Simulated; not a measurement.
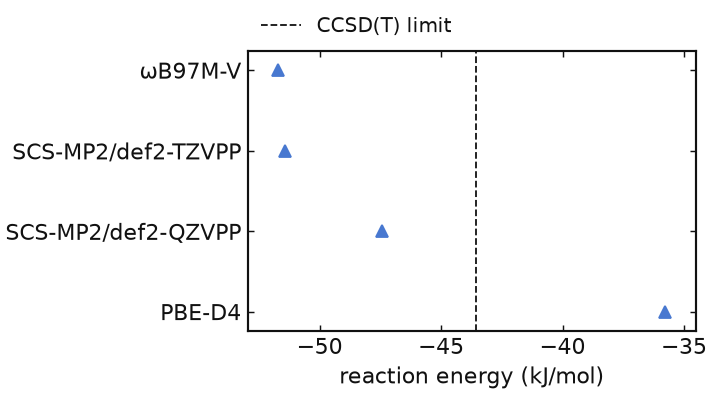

Electronic reaction energy of SiHSeCl₃ (Cl[Si](Cl)(Cl)[SeH]) + H₂O (O) → SiHOCl₃ (O[Si](Cl)(Cl)Cl) + H₂Se ([SeH2]) (SMILES in brackets) at several levels (functionals in def2-TZVPP unless a basis is named), isolated molecules at PBE0-D4 triple-zeta geometries, minima by their frequencies, no zero-point or thermal terms. The line is frozen-core CCSD(T) at the basis limit (MP2 extrapolated from triple and quadruple zeta, plus CCSD(T) less MP2 in a smaller set). The distance of SCS-MP2/def2-TZVPP and SCS-MP2/def2-QZVPP to the limit includes basis error. The limit lies 8.7 kJ/mol from CCSD(T)/def2-TZVPP, so the line itself is uncertain by a part of that.

### What range do the values span, the line included?

From −51.7 kJ/mol (ωB97M-V) to −35.8 kJ/mol (PBE-D4).

### Give the values.

```tsv
level	kJ/mol	less CCSD(T) limit
ωB97M-V	−51.7	−8.1
SCS-MP2/def2-TZVPP	−51.4	−7.8
SCS-MP2/def2-QZVPP	−47.4	−3.9
PBE-D4	−35.8	7.8
CCSD(T) limit	−43.6	0.0
```

Note: no scalar relativity up to krypton; outer-core shells are correlated without core-valence functions, which makes the correlated values less sure.
